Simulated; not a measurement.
# Where in k electrons pass: Σ5(310) grain boundary in bcc W with N (interstitial)

Electrons pass Σ5(310) grain boundary in bcc W with N (interstitial) along the stacking direction (PBE). Each point is one wave vector in the plane, which is kept on the way through; one spin is counted, at the Fermi level. The mesh has 20 × 20 points. Spin–orbit coupling is left out. The cell repeats in the plane, so there is one such atom to every 16 Å².

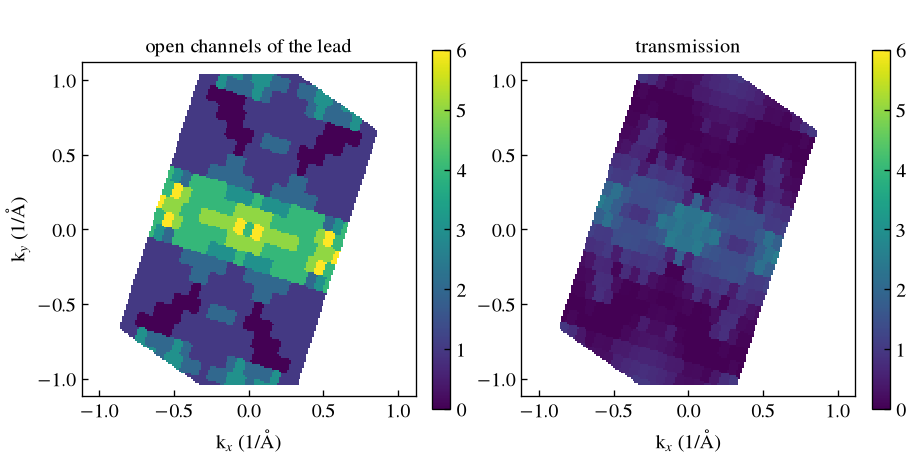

Averaged over the zone the lead offers 1.91 channels a cell and 0.64 passes, 33 %. Over 11 % of the zone the lead has no channel at this energy, so nothing can pass there.

Values given without a source come from calculations.

Cost of the run (SCF and transmission, PBE, W43N, 44 atoms, k-mesh 8×8×1, cutoff 420 eV): 18 min of wall time on 4 threads of Arm Neoverse V1, shared host.
